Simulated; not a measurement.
# Electron bands of 2H-MoTe₂ bilayer, 2H (AA') in an electric field

2H-MoTe₂ bilayer, 2H (AA'); a = 3.500 Å in the plane. Computed with PBE (a plane-wave cutoff of 420 eV and 18 × 18 × 1 k-points). The field stands at right angles to the layer. Each panel has its zero at its own valence-band top.

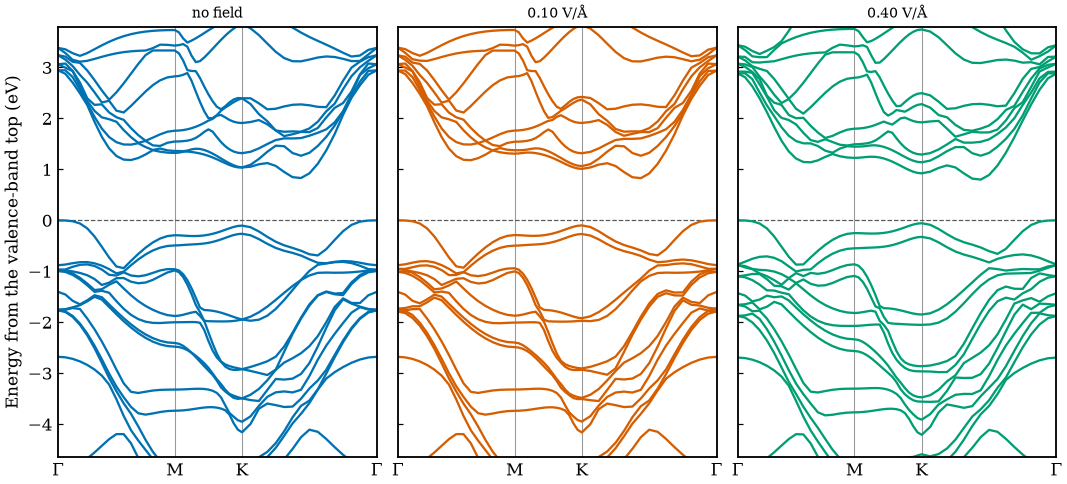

```
   field  gap on the path (eV)  smallest vertical gap (eV)  valence top                               conduction bottom
no field                  0.83                        1.14            Γ  between K and Γ (about 44 % of the way from K)
0.10 V/Å                  0.83                        1.11            Γ  between K and Γ (about 44 % of the way from K)
0.40 V/Å                  0.80                        0.98            Γ  between K and Γ (about 44 % of the way from K)
```

The gap on this path is largest with no field, 0.83 eV, and smallest with 0.40 V/Å, 0.80 eV. Spin–orbit coupling is left out.

Wall times of the underlying runs (PBE-D3(BJ), Te2Mo, 6 atoms, k-mesh 18×18×1, cutoff 420 eV), all on 4 threads of AMD EPYC 9R14 (Zen 4), shared host:

| run | runs | wall time |
| --- | --- | --- |
| SCF, bands and DOS | 1 | 20 s |
| SCF and bands | 2 | 21 to 22 s each |
